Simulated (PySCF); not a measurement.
**One shape, several levels: triplet ICl**

Aim: a comparison of 5 runs (U-r2SCAN/def2-TZVP, U-wB97M-V/def2-TZVP, UB2PLYP/def2-TZVP, UBHLYP/def2-TZVP, USCS-MP2/def2-TZVP) of triplet ICl. The job is set up through a Python script.

The calculation is run with PySCF 2.14.0.

4 further runs of the same task are left out: 4 set aside as unsound or not needed.

## Step 1: The structure to begin with

ICl has 2 atoms, charge 0, and is taken as a triplet. As SMILES of the parent species, `ClI`. The coordinates come from a PBE0-D4/def2-TZVP relaxation. That shape belongs to the parent species and isn't relaxed for this state.

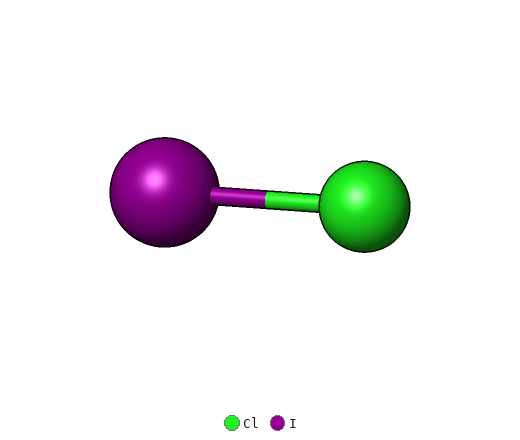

Viewed from a chosen angle; chlorine green, iodine purple.

## Step 2: A single-point energy at U-r2SCAN/def2-TZVP (core potential) (run 1)

Contents of job.py:

```python
from pyscf import gto, dft

mol = gto.M(
    atom=[
    ('Cl', (-0.000000, 0.000000, -0.002580)),
    ('I', (0.000000, -0.000000, 2.309100)),
],
    max_memory=1860,
    spin=2,
    basis='def2-tzvp',
    ecp={'I': 'def2-svp'},
    charge=0,
    verbose=4,
)

mf = dft.UKS(mol)
mf.xc = 'r2scan'
mf.conv_tol = 1e-10
mf.grids.level = 5
mf.kernel()
if not mf.converged:
    mf = mf.newton().run(mf.mo_coeff, mf.mo_occ)

energy = mf.e_tot
print('E(%s) = %.9f' % ('R2SCAN', energy))
```

Command:

```bash
$ OMP_NUM_THREADS=1 python job.py
```

Log:

```text
PySCF version 2.14.0

[INPUT] num. atoms = 2
[INPUT] num. electrons = 42
[INPUT] charge = 0
[INPUT] spin (= nelec alpha-beta = 2S) = 2
[INPUT] symmetry False subgroup None
[INPUT] Mole.unit = angstrom
[INPUT] Symbol           X                Y                Z      unit          X                Y                Z       unit  Magmom
[INPUT]  1 Cl     0.000000000000   0.000000000000  -0.002580000000 AA    0.000000000000   0.000000000000  -0.004875493401 Bohr   0.0
[INPUT]  2 I      0.000000000000   0.000000000000   2.309100000000 AA    0.000000000000   0.000000000000   4.363566594233 Bohr   0.0

nuclear repulsion = 97.2886881579631
number of shells = 29
number of NR pGTOs = 158
number of NR cGTOs = 87
basis = def2-tzvp
ecp = {'I': 'def2-svp'}

[... 36 lines left out ...]
[... the frontier-level lines of each cycle are left out ...]
[... 14 lines left out ...]
[... 7 lines left out ...]
[... 11 lines left out ...]
[... 11 lines left out ...]
[... 11 lines left out ...]
[... 11 lines left out ...]
[... 1 line left out ...]
cycle= 13 E= -757.925920469826  delta_E= -2.77e-09  |g|= 1.92e-05  |ddm|= 0.000108


cycle= 14 E= -757.925920470064  delta_E= -2.38e-10  |g|= 5.31e-06  |ddm|= 3.7e-05


cycle= 15 E= -757.925920470085  delta_E= -2.06e-11  |g|= 1.79e-06  |ddm|= 1.51e-05


Extra cycle  E= -757.925920470088  delta_E= -3.75e-12  |g|= 3.14e-06  |ddm|= 1.35e-05
converged SCF energy = -757.925920470088  <S^2> = 2.0062401  2S+1 = 3.0041572
E(R2SCAN) = -757.925920470
```

It took 29 s on 1 thread of Intel Xeon Platinum 8259CL at 2.50GHz (Skylake/Cascade Lake), shared host; peak memory 0.46 GiB.

## Step 3: The energy at U-wB97M-V/def2-TZVP (core potential) (run 2)

Contents of calc.py:

```python
from pyscf import gto, dft

mol = gto.M(
    atom=[
    ('Cl', (-0.000000, 0.000000, -0.002580)),
    ('I', (0.000000, -0.000000, 2.309100)),
],
    basis='def2-tzvp',
    charge=0,
    spin=2,
    verbose=3,
    max_memory=1860,
    ecp={'I': 'def2-svp'},
)

mf = dft.UKS(mol, xc='wb97m-v')
mf.grids.level = 5
mf.conv_tol = 1e-10
mf.nlcgrids.level = 1
mf.kernel()
if not mf.converged:
    mf = mf.newton().run(mf.mo_coeff, mf.mo_occ)

e_tot = mf.e_tot
print('E = %.10f Eh' % e_tot)
```

Command:

```bash
$ OMP_NUM_THREADS=1 python calc.py
```

Log:

```text
WARN: HOMO -0.690092072954588 >= LUMO -0.753341022298237

WARN: HOMO 0.0235500397565378 >= LUMO 0.00208569939649136

converged SCF energy = -757.791080774422  <S^2> = 2.0060348  2S+1 = 3.0040205
E = -757.7910807744 Eh
```

Wall time 64 s (1 thread of Intel Xeon Platinum 8259CL at 2.50GHz (Skylake/Cascade Lake), shared host); peak memory 0.46 GiB.

Runs 3 to 4 aren't shown in full; the table further down has their settings and results.

## Step 4: A single-point energy at USCS-MP2/def2-TZVP (core potential) (run 5)

Contents of input.py:

```python
from pyscf import gto, mp

system = gto.M(
    atom='''
Cl     0.000000     0.000000    -0.004875
I      0.000000     0.000000     4.363567
''',
    max_memory=1860,
    basis='def2-tzvp',
    ecp={'I': 'def2-svp'},
    spin=2,
    verbose=3,
    unit='bohr',
    charge=0,
)

mf = system.UHF()
mf.conv_tol = 1e-10
mf.kernel()
if not mf.converged:
    mf = mf.newton().run(mf.mo_coeff, mf.mo_occ)

pt = mp.MP2(mf, frozen=9).run()
energy = mf.e_tot + 1.2 * pt.e_corr_os + pt.e_corr_ss / 3
print('E(%s) = %.9f' % ('SCS-MP2', energy))
```

Command:

```bash
$ OMP_NUM_THREADS=1 python input.py
```

Log:

```text
WARN: HOMO -0.669840081019279 >= LUMO -0.767027528595002

WARN: HOMO -0.0301590348757184 >= LUMO -0.0321435920550084

converged SCF energy = -756.089811737941  <S^2> = 2.0217632  2S+1 = 3.0144739
E(UMP2) = -756.755481710907  E_corr = -0.665669972966155
E(SCS-UMP2) = -756.690138149232  E_corr = -0.600326411291291
E(SCS-MP2) = -756.690138149
```

Run time: 4.2 s. Hardware: 1 thread of Intel Xeon Platinum 8259CL at 2.50GHz (Skylake/Cascade Lake), shared host; peak memory 0.21 GiB.

## Step 5: The series

| run | level | nlc grid | frozen core orbitals | energy (Eh) | dipole moment (D) of the reference | HOMO energy (eV) | ⟨S²⟩ | wall time |
| --- | --- | --- | --- | --- | --- | --- | --- | --- |
| 1 | U-r2SCAN/def2-TZVP (core potential) | – | – | -757.925920 | 1.22 | -4.85 | 2.006 | 29 s |
| 2 | U-wB97M-V/def2-TZVP (core potential) | 1 | – | -757.791081 | 1.66 | -7.60 | 2.006 | 64 s |
| 3 | UB2PLYP/def2-TZVP (core potential) | – | 9 | -757.536168 | 1.69 | -6.62 | 2.010 | 16 s |
| 4 | UBHLYP/def2-TZVP (core potential) | – | – | -757.784686 | 1.63 | -6.66 | 2.009 | 16 s |
| 5 | USCS-MP2/def2-TZVP (core potential) | – | 9 | -756.690138 | 2.32 | -8.37 | 2.022 | 4.2 s |

## Step 6: Summary of results

| quantity | value |
| --- | --- |
| run 5: total energy | -756.69014 Eh |
| run 5: dipole moment (Hartree–Fock density) | 2.32 D |
| run 5: HOMO energy (Hartree–Fock orbitals) (highest over α and β) | -8.37 eV |
| run 5: LUMO energy (Hartree–Fock orbitals) (lowest over α and β) | -1.84 eV |
| run 5: correlation energy (9 core orbitals frozen) | -600.3 mEh |
| run 5: ⟨S²⟩ of the reference determinant | 2.022 |

**Reading.** Over runs 1, 2, 3, 4 the dipole moment (its size) runs from 1.22 D (U-r2SCAN/def2-TZVP) to 1.69 D (UB2PLYP/def2-TZVP). A double hybrid's value is that of its SCF part. Totals of different functionals can't be ranked against each other. All runs together took 2.2 min, the longest 64 s.
